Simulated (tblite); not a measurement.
Geometry relaxation of C2H7NSi2 (part 1 of 4)

System: C2H7NSi2, SMILES N#C[SiH2]C[SiH3].
Method: GFN2-xTB geometry optimisation, gas phase (tblite 0.8.0).

It belongs to a series of runs on one base structure; here: constitutional isomer.

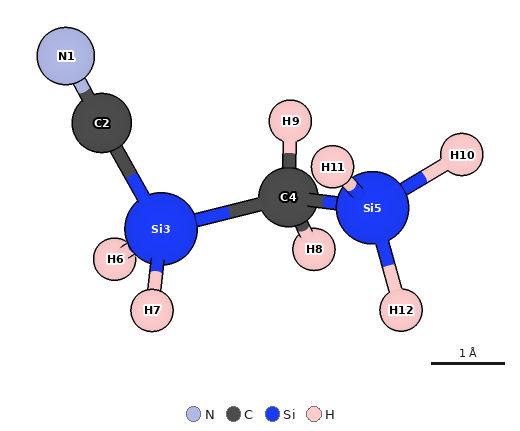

The starting structure (ball-and-stick view, seen at a tilt; atoms are numbered from 1 in the order of the input). Bond lengths as drawn: C–H 1.10 Å, C–N 1.15 Å, C–Si 1.82 to 1.86 Å and H–Si 1.45 to 1.49 Å.

**Input**
```
{"job": {"kind": "relax", "xc": "GFN2-xTB", "basis": "xTB"}, "charge": 0, "multiplicity": 1}
N     -2.201900     2.541400     0.143300
C     -1.887500     1.436200     0.164300
Si    -1.352100    -0.306500     0.209700
C      0.232500    -0.471300    -0.736100
Si     1.742100    -0.042200     0.261600
H     -2.332900    -1.203700    -0.444100
H     -1.256100    -0.744200     1.588700
H      0.336900    -1.529700    -1.022800
H      0.194100     0.213000    -1.602300
H      2.836400     0.141300    -0.725500
H      1.574900     1.174500     1.062700
H      2.114800    -1.209400     1.074400
```

The first line tells a small driver script what to run in tblite; the rest is the geometry in Å.

Launched with:
```bash
OMP_NUM_THREADS=1 python <driver script> task.json out
```

**What the program printed**
```
step      E/eV     max force
  0    -385.32951    1.602
  1    -385.36975    3.032
  2    -385.41259    1.169
  3    -385.44358    0.476
  4    -385.46393    0.287
  5    -385.48045    0.416
  6    -385.48745    0.268
  7    -385.49223    0.208
  8    -385.49719    0.238
  9    -385.50286    0.254
 10    -385.50716    0.176
 11    -385.50976    0.122
 12    -385.51112    0.093
 13    -385.51180    0.082
 14    -385.51226    0.065
 15    -385.51278    0.071
 16    -385.51344    0.099
 17    -385.51405    0.091
 18    -385.51437    0.041
 19    -385.51450    0.033
 20    -385.51461    0.038
 21    -385.51481    0.067
 22    -385.51511    0.079
 23    -385.51543    0.064
 24    -385.51564    0.036
 25    -385.51579    0.034
 26    -385.51594    0.053
 27    -385.51611    0.056
 28    -385.51629    0.040
 29    -385.51648    0.044
 30    -385.51672    0.052
 31    -385.51706    0.075
 32    -385.51752    0.085
 33    -385.51804    0.063
 34    -385.51853    0.074
 35    -385.51908    0.099
 36    -385.51981    0.104
 37    -385.52060    0.097
 38    -385.52129    0.082
 39    -385.52190    0.083
 40    -385.52276    0.109
 41    -385.52432    0.157
 42    -385.52667    0.171
 43    -385.52874    0.129
 44    -385.52879    0.161
 45    -385.53005    0.126
 46    -385.53063    0.069
 47    -385.53117    0.081
 48    -385.53240    0.134
 49    -385.53312    0.059
 50    -385.53362    0.094
 51    -385.53375    0.027
 52    -385.53386    0.024
 53    -385.53401    0.030
 54    -385.53423    0.053
 55    -385.53446    0.072
 56    -385.53467    0.051
 57    -385.53481    0.045
 58    -385.53487    0.019
 59    -385.53491    0.017
 60    -385.53497    0.034
 61    -385.53507    0.045
 62    -385.53518    0.043
 63    -385.53527    0.022
 64    -385.53534    0.019
 65    -385.53541    0.028
 66    -385.53549    0.042
 67    -385.53560    0.044
 68    -385.53575    0.042
 69    -385.53590    0.032
 70    -385.53599    0.020
 71    -385.53603    0.021
 72    -385.53606    0.019
 73    -385.53611    0.021
 74    -385.53619    0.023
 75    -385.53629    0.021
 76    -385.53636    0.019
 77    -385.53639    0.015
 78    -385.53641    0.013
 79    -385.53644    0.016
 80    -385.53650    0.017
 81    -385.53656    0.018
 82    -385.53660    0.015
 83    -385.53662    0.013
 84    -385.53664    0.012
 85    -385.53667    0.015
 86    -385.53673    0.019
 87    -385.53680    0.017
 88    -385.53684    0.012
 89    -385.53686    0.013
 90    -385.53688    0.015
 91    -385.53692    0.016
 92    -385.53698    0.018
 93    -385.53705    0.023
 94    -385.53710    0.026
 95    -385.53713    0.025
 96    -385.53714    0.013
 97    -385.53715    0.008
```

**Trajectory as extended XYZ (Å, eV, eV/Å), 66 of the 98 frames kept, from step=0 to step=97**
```
12
Properties=species:S:1:pos:R:3:forces:R:3 step=0 energy=-385.32951
N    -2.2019    2.5414    0.1433    0.1070  -0.3990  -0.0110
C    -1.8875    1.4362    0.1643   -0.4300   1.3240   0.0130
Si   -1.3521   -0.3065    0.2097   -0.7430  -1.4180   0.0640
C     0.2325   -0.4713   -0.7361    0.0760  -0.0300  -0.6330
Si    1.7421   -0.0422    0.2616    1.3360   0.1840   0.1470
H    -2.3329   -1.2037   -0.4441   -0.0950   0.3250   0.0540
H    -1.2561   -0.7442    1.5887    0.0330   0.0670   0.3690
H     0.3369   -1.5297   -1.0228   -0.0740   0.5560  -0.3920
H     0.1941    0.2130   -1.6023    0.0440  -0.6920   0.0760
H     2.8364    0.1413   -0.7255   -0.1480   0.0480   0.2580
H     1.5749    1.1745    1.0627   -0.0060  -0.1140  -0.0290
H     2.1148   -1.2094    1.0744   -0.0990   0.1490   0.0840
12
Properties=species:S:1:pos:R:3:forces:R:3 step=1 energy=-385.36975
N    -2.2003    2.5357    0.1431   -0.8240   2.9170  -0.0750
C    -1.8937    1.4551    0.1645    0.7290  -2.7980   0.0990
Si   -1.3628   -0.3268    0.2107   -0.4360  -0.3350   0.0060
C     0.2336   -0.4718   -0.7452    0.1300   0.0530   0.1080
Si    1.7612   -0.0396    0.2637    0.6480   0.0750  -0.0050
H    -2.3343   -1.1991   -0.4433   -0.3160   0.1050  -0.0780
H    -1.2556   -0.7432    1.5940    0.0260   0.0390   0.3720
H     0.3359   -1.5217   -1.0284   -0.0070   0.2900  -0.4540
H     0.1947    0.2031   -1.6013    0.0210  -0.4320  -0.1940
H     2.8342    0.1420   -0.7218    0.0670   0.0800   0.0970
H     1.5748    1.1729    1.0623    0.0110  -0.0750  -0.0040
H     2.1134   -1.2073    1.0756   -0.0490   0.0810   0.1280
12
Properties=species:S:1:pos:R:3:forces:R:3 step=3 energy=-385.44358
N    -2.2056    2.5546    0.1421    0.1140  -0.3540  -0.0070
C    -1.8947    1.4492    0.1661   -0.1580   0.2340   0.0350
Si   -1.3761   -0.3475    0.2124   -0.0240   0.1080   0.0760
C     0.2378   -0.4703   -0.7428    0.1000   0.0930   0.3250
Si    1.7858   -0.0365    0.2650    0.0150  -0.0160  -0.0380
H    -2.3465   -1.1955   -0.4466   -0.4450  -0.0530  -0.1610
H    -1.2547   -0.7417    1.6072   -0.0010   0.0360   0.2360
H     0.3356   -1.5110   -1.0449    0.0530   0.1010  -0.3740
H     0.1955    0.1872   -1.6082    0.0020  -0.2470  -0.1820
H     2.8373    0.1451   -0.7188    0.2980   0.1090  -0.0890
H     1.5752    1.1700    1.0621    0.0360  -0.0310   0.0200
H     2.1115   -1.2042    1.0804    0.0090   0.0200   0.1590
12
Properties=species:S:1:pos:R:3:forces:R:3 step=4 energy=-385.46393
N    -2.2046    2.5524    0.1417   -0.0270   0.1320  -0.0160
C    -1.8978    1.4501    0.1674   -0.0100  -0.2640   0.0430
Si   -1.3785   -0.3474    0.2146   -0.1360  -0.0290   0.0790
C     0.2413   -0.4677   -0.7323   -0.0040  -0.0070  -0.1030
Si    1.7899   -0.0364    0.2641    0.1290  -0.0050  -0.0110
H    -2.3605   -1.1966   -0.4516   -0.2700   0.0770  -0.0510
H    -1.2545   -0.7405    1.6158   -0.0200   0.0590   0.1150
H     0.3369   -1.5069   -1.0577    0.0450   0.1870  -0.2130
H     0.1956    0.1785   -1.6150    0.0060  -0.2560   0.0380
H     2.8457    0.1484   -0.7207    0.2310   0.0900  -0.0330
H     1.5762    1.1687    1.0626    0.0410  -0.0230   0.0180
H     2.1114   -1.2033    1.0853    0.0150   0.0390   0.1330
12
Properties=species:S:1:pos:R:3:forces:R:3 step=6 energy=-385.48745
N    -2.2032    2.5516    0.1402   -0.0160   0.0640  -0.0100
C    -1.9059    1.4464    0.1716    0.0050  -0.2620   0.0340
Si   -1.3908   -0.3564    0.2214   -0.0590  -0.0850  -0.0100
C     0.2451   -0.4657   -0.7231   -0.1040  -0.0850  -0.2320
Si    1.8082   -0.0360    0.2622    0.0140  -0.0280  -0.0760
H    -2.3955   -1.1919   -0.4608   -0.0440   0.2020   0.0950
H    -1.2555   -0.7353    1.6353   -0.0550   0.0680  -0.0770
H     0.3413   -1.4905   -1.0888    0.0510   0.0120   0.0190
H     0.1961    0.1524   -1.6244   -0.0210   0.0180   0.1250
H     2.8695    0.1583   -0.7236    0.1300   0.0490   0.0500
H     1.5801    1.1650    1.0640    0.0590  -0.0130   0.0040
H     2.1119   -1.1987    1.0999    0.0400   0.0600   0.0770
12
Properties=species:S:1:pos:R:3:forces:R:3 step=7 energy=-385.49223
N    -2.2024    2.5499    0.1397    0.0260  -0.1110  -0.0020
C    -1.9087    1.4422    0.1735   -0.0330  -0.0730   0.0220
Si   -1.3948   -0.3605    0.2228    0.0140  -0.0610  -0.0440
C     0.2435   -0.4672   -0.7255   -0.0600  -0.0650  -0.0540
Si    1.8127   -0.0366    0.2598   -0.0460  -0.0280  -0.0900
H    -2.4056   -1.1860   -0.4609   -0.0400   0.1800   0.0960
H    -1.2571   -0.7323    1.6383   -0.0540   0.0530  -0.0840
H     0.3436   -1.4865   -1.0962    0.0470  -0.1060   0.0230
H     0.1957    0.1467   -1.6242   -0.0420   0.1340   0.0280
H     2.8788    0.1620   -0.7232    0.0880   0.0320   0.0740
H     1.5825    1.1638    1.0645    0.0600  -0.0270  -0.0160
H     2.1130   -1.1962    1.1055    0.0400   0.0710   0.0470
12
Properties=species:S:1:pos:R:3:forces:R:3 step=9 energy=-385.50286
N    -2.1991    2.5386    0.1386    0.0440  -0.2500   0.0140
C    -1.9158    1.4271    0.1784   -0.0480   0.1920  -0.0140
Si   -1.3999   -0.3702    0.2225    0.1330   0.0030  -0.0580
C     0.2371   -0.4747   -0.7333    0.0990  -0.0110   0.1630
Si    1.8162   -0.0399    0.2489   -0.0480   0.0020  -0.0230
H    -2.4289   -1.1623   -0.4546   -0.1090   0.0490   0.0220
H    -1.2642   -0.7230    1.6379   -0.0310  -0.0080  -0.0090
H     0.3516   -1.4875   -1.1086    0.0030  -0.1940  -0.0080
H     0.1913    0.1466   -1.6217   -0.0730   0.1980  -0.0920
H     2.9031    0.1713   -0.7169   -0.0300  -0.0120   0.1100
H     1.5917    1.1591    1.0637    0.0420  -0.0580  -0.0710
H     2.1182   -1.1858    1.1192    0.0200   0.0890  -0.0340
12
Properties=species:S:1:pos:R:3:forces:R:3 step=10 energy=-385.50716
N    -2.1977    2.5311    0.1384    0.0040  -0.1330   0.0150
C    -1.9187    1.4196    0.1804   -0.0050   0.1490  -0.0260
Si   -1.3991   -0.3740    0.2207    0.1240   0.0120  -0.0410
C     0.2357   -0.4790   -0.7362    0.1430   0.0030   0.1020
Si    1.8158   -0.0416    0.2433   -0.0030   0.0150   0.0270
H    -2.4406   -1.1494   -0.4501   -0.1290  -0.0070  -0.0120
H    -1.2685   -0.7188    1.6359   -0.0140  -0.0370   0.0350
H     0.3553   -1.4928   -1.1126   -0.0220  -0.1210  -0.0170
H     0.1875    0.1520   -1.6207   -0.0670   0.1140  -0.0510
H     2.9131    0.1751   -0.7111   -0.0640  -0.0280   0.1010
H     1.5971    1.1558    1.0616    0.0220  -0.0430  -0.0780
H     2.1213   -1.1788    1.1244    0.0110   0.0750  -0.0550
12
Properties=species:S:1:pos:R:3:forces:R:3 step=12 energy=-385.51112
N    -2.1980    2.5243    0.1388   -0.0550   0.0740   0.0090
C    -1.9192    1.4146    0.1808    0.0690  -0.0340  -0.0270
Si   -1.3939   -0.3772    0.2175    0.0170  -0.0060  -0.0030
C     0.2404   -0.4831   -0.7383    0.0590  -0.0070  -0.0510
Si    1.8159   -0.0423    0.2402    0.0250   0.0100   0.0410
H    -2.4551   -1.1380   -0.4462   -0.0600   0.0000  -0.0030
H    -1.2727   -0.7172    1.6352    0.0010  -0.0480   0.0250
H     0.3573   -1.5011   -1.1154   -0.0220   0.0300  -0.0160
H     0.1814    0.1606   -1.6195   -0.0200  -0.0340   0.0440
H     2.9182    0.1766   -0.7015   -0.0210  -0.0240   0.0340
H     1.6024    1.1519    1.0564   -0.0090   0.0340  -0.0350
H     2.1246   -1.1698    1.1261    0.0160   0.0060  -0.0190
12
Properties=species:S:1:pos:R:3:forces:R:3 step=13 energy=-385.51180
N    -2.1992    2.5242    0.1392   -0.0480   0.0570   0.0090
C    -1.9179    1.4148    0.1800    0.0690  -0.0380  -0.0240
Si   -1.3924   -0.3779    0.2168   -0.0130  -0.0080   0.0050
C     0.2432   -0.4836   -0.7388    0.0010  -0.0130  -0.0450
Si    1.8167   -0.0420    0.2409    0.0070   0.0040   0.0240
H    -2.4589   -1.1368   -0.4460   -0.0210   0.0200   0.0130
H    -1.2732   -0.7183    1.6361    0.0010  -0.0420  -0.0010
H     0.3568   -1.5020   -1.1165   -0.0080   0.0390  -0.0170
H     0.1799    0.1612   -1.6188   -0.0030  -0.0400   0.0420
H     2.9179    0.1761   -0.6990    0.0090  -0.0170   0.0090
H     1.6028    1.1520    1.0545   -0.0150   0.0560  -0.0170
H     2.1254   -1.1682    1.1255    0.0210  -0.0180   0.0030
12
Properties=species:S:1:pos:R:3:forces:R:3 step=15 energy=-385.51278
N    -2.2027    2.5239    0.1402   -0.0110  -0.0430   0.0070
C    -1.9131    1.4158    0.1777    0.0350   0.0260  -0.0130
Si   -1.3913   -0.3798    0.2163   -0.0240   0.0010   0.0080
C     0.2462   -0.4851   -0.7400   -0.0600  -0.0090   0.0370
Si    1.8182   -0.0415    0.2429   -0.0240   0.0000  -0.0040
H    -2.4661   -1.1335   -0.4449    0.0220   0.0390   0.0290
H    -1.2739   -0.7222    1.6373    0.0000  -0.0310  -0.0380
H     0.3563   -1.5013   -1.1201    0.0150  -0.0040  -0.0210
H     0.1777    0.1600   -1.6170    0.0130   0.0040  -0.0070
H     2.9193    0.1747   -0.6955    0.0320  -0.0110  -0.0100
H     1.6027    1.1554    1.0512   -0.0170   0.0550  -0.0080
H     2.1278   -1.1672    1.1257    0.0200  -0.0300   0.0220
12
Properties=species:S:1:pos:R:3:forces:R:3 step=16 energy=-385.51344
N    -2.2057    2.5228    0.1411    0.0130  -0.0880   0.0040
C    -1.9084    1.4162    0.1757    0.0060   0.0610  -0.0010
Si   -1.3911   -0.3811    0.2162   -0.0190   0.0100   0.0080
C     0.2468   -0.4866   -0.7405   -0.0630  -0.0020   0.0760
Si    1.8185   -0.0411    0.2441   -0.0300   0.0000  -0.0130
H    -2.4712   -1.1294   -0.4430    0.0300   0.0370   0.0260
H    -1.2747   -0.7258    1.6370    0.0000  -0.0260  -0.0430
H     0.3564   -1.5010   -1.1235    0.0230  -0.0280  -0.0190
H     0.1764    0.1593   -1.6153    0.0190   0.0290  -0.0340
H     2.9216    0.1735   -0.6928    0.0260  -0.0100  -0.0100
H     1.6023    1.1596    1.0483   -0.0170   0.0350  -0.0140
H     2.1303   -1.1670    1.1267    0.0120  -0.0190   0.0220
12
Properties=species:S:1:pos:R:3:forces:R:3 step=18 energy=-385.51437
N    -2.2105    2.5193    0.1427    0.0180  -0.0350  -0.0060
C    -1.8999    1.4166    0.1727   -0.0190   0.0280   0.0230
Si   -1.3913   -0.3820    0.2161   -0.0020   0.0130   0.0070
C     0.2450   -0.4894   -0.7397   -0.0090   0.0070   0.0360
Si    1.8173   -0.0406    0.2455   -0.0060  -0.0020  -0.0080
H    -2.4776   -1.1208   -0.4385    0.0050   0.0120  -0.0010
H    -1.2759   -0.7330    1.6338    0.0040  -0.0230  -0.0130
H     0.3577   -1.5019   -1.1283    0.0150  -0.0130   0.0020
H     0.1750    0.1601   -1.6130    0.0200   0.0170  -0.0190
H     2.9257    0.1708   -0.6887   -0.0050  -0.0120   0.0000
H     1.6010    1.1674    1.0427   -0.0140  -0.0080  -0.0290
H     2.1348   -1.1671    1.1288   -0.0080   0.0160   0.0080
12
Properties=species:S:1:pos:R:3:forces:R:3 step=19 energy=-385.51450
N    -2.2107    2.5187    0.1427    0.0080   0.0090  -0.0070
C    -1.8992    1.4167    0.1729   -0.0120  -0.0030   0.0250
Si   -1.3914   -0.3816    0.2162    0.0010   0.0060   0.0050
C     0.2444   -0.4896   -0.7391    0.0070   0.0060   0.0020
Si    1.8168   -0.0407    0.2454    0.0020  -0.0030  -0.0040
H    -2.4775   -1.1197   -0.4379   -0.0050   0.0060  -0.0070
H    -1.2759   -0.7343    1.6329    0.0040  -0.0240   0.0000
H     0.3582   -1.5024   -1.1284    0.0090   0.0050   0.0080
H     0.1754    0.1607   -1.6129    0.0180   0.0000  -0.0010
H     2.9258    0.1702   -0.6884   -0.0080  -0.0120   0.0010
H     1.6004    1.1681    1.0415   -0.0140  -0.0090  -0.0280
H     2.1351   -1.1669    1.1290   -0.0100   0.0190   0.0060
12
Properties=species:S:1:pos:R:3:forces:R:3 step=21 energy=-385.51481
N    -2.2105    2.5184    0.1422   -0.0080   0.0660  -0.0050
C    -1.8987    1.4170    0.1753   -0.0010  -0.0410   0.0230
Si   -1.3915   -0.3804    0.2169    0.0050  -0.0150  -0.0030
C     0.2437   -0.4893   -0.7378    0.0230  -0.0010  -0.0570
Si    1.8159   -0.0409    0.2451    0.0110  -0.0040   0.0010
H    -2.4777   -1.1173   -0.4375   -0.0140   0.0010  -0.0140
H    -1.2755   -0.7391    1.6312    0.0050  -0.0220   0.0170
H     0.3597   -1.5026   -1.1278   -0.0070   0.0290   0.0180
H     0.1778    0.1616   -1.6129    0.0080  -0.0230   0.0280
H     2.9254    0.1679   -0.6879   -0.0010  -0.0100  -0.0070
H     1.5980    1.1692    1.0368   -0.0120   0.0060  -0.0150
H     2.1347   -1.1652    1.1302   -0.0100   0.0130   0.0130
```

Timing: the GFN2-xTB geometry optimisation behind this (12 atoms in its input) took 0.4 s on one thread of Arm Neoverse V2, with a peak memory of 0.18 GiB. The host was shared, so the time is rough.
